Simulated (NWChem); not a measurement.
**Run report: WSO3 (charge −2), single-point calculation**

WSO3, charge −2, computed with MP2/6-31G*/LANL2DZ, RHF, core potentials lanl2dz ecp (NWChem 7.3.0).

The geometry comes from this level: GFN2-xTB.

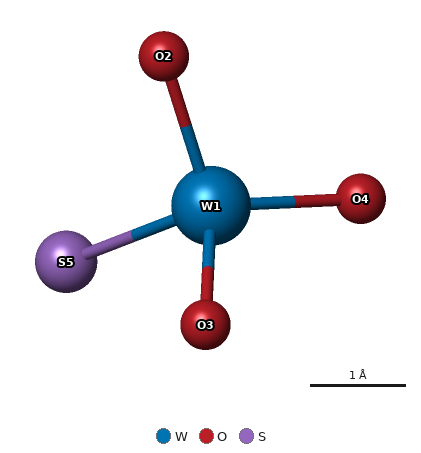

Fig. 1: The structure (ball-and-stick view, seen at a tilt; atoms are numbered from 1 in the order of the input). Sticks mark near contacts. Bond lengths as drawn: O–W 1.76 Å and S–W 2.30 Å.

## Input file
```python
from ase.io import read
from ase.calculators.nwchem import NWChem

system = read('calc.xyz')

calc = NWChem(
    label='calc',
    theory='mp2',
    memory='2200 mb',
    basis={'W': '"lanl2dz ecp"', 'O': '6-31G*', 'S': '6-31G*'},
    charge=-2,
    ecp={'W library': '"lanl2dz ecp"'},
    scf={'nopen': '0', 'rhf': None, 'maxiter': '60'},
    mp2={'freeze': 'core 8'},
    task='energy',
)
system.calc = calc

print("Total energy (eV):", round(system.get_potential_energy(), 6))
```

## File calc.xyz
```
5
O3SW
W      0.072990     0.124180     0.052490
O      0.044460     0.037330     1.813590
O      1.716170     0.063350    -0.584820
O     -0.817560     1.520970    -0.552580
S     -1.016050    -1.745830    -0.728690
```

## File calc.nwi
```
title "calc"

permanent_dir calc

scratch_dir calc

start calc

geometry units angstrom nocenter noautosym noautoz
  W  7.2989999999999999e-02 1.2418000000000000e-01 5.2490000000000002e-02
  O  4.4460000000000000e-02 3.7330000000000002e-02 1.8135900000000000e+00
  O  1.7161700000000000e+00 6.3350000000000004e-02 -5.8482000000000001e-01
  O  -8.1755999999999995e-01 1.5209699999999999e+00 -5.5257999999999996e-01
  S  -1.0160499999999999e+00 -1.7458300000000000e+00 -7.2868999999999995e-01
end

charge -2

memory 2200 mb

basis noprint
   W library "lanl2dz ecp"
   O library 6-31G*
   S library 6-31G*
end

ecp
  W library "lanl2dz ecp"
end
scf
  nopen 0
  rhf
  maxiter 60
end
mp2
  freeze core 8
end

task mp2 energy
```

Run on 1 thread of Intel Xeon (Granite Rapids), 16 GiB of memory available, shared host.

Launch command:
```bash
export ASE_NWCHEM_COMMAND="nwchem PREFIX.nwi > PREFIX.nwo"
python run.py
```

## Output
```
Total energy (eV): -18783.432927
```

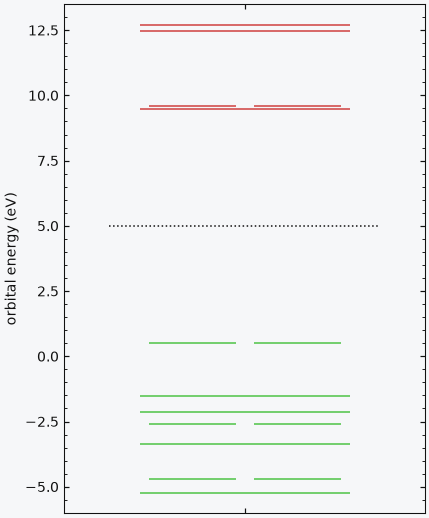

Fig. 2: Orbital energies near the frontier (SCF reference); the dotted line parts filled from empty levels, and levels within 0.02 eV of each other stand side by side. Highest filled 0.50 eV, lowest empty 9.49 eV, 8.99 eV apart.

## Summary

```json
{"quantity": "outcome", "value": "converged"}
{"quantity": "total energy", "value": "−690.278434 hartree"}
{"quantity": "SCF energy", "value": "−689.283380 hartree"}
{"quantity": "correlation energy", "value": "−0.995054 hartree"}
{"quantity": "basis functions", "value": "88"}
{"quantity": "HOMO of the SCF reference", "value": "0.50 eV"}
{"quantity": "LUMO of the SCF reference", "value": "9.49 eV"}
{"quantity": "wall time", "value": "13 s"}
{"quantity": "peak memory", "value": "0.27 GiB"}
```
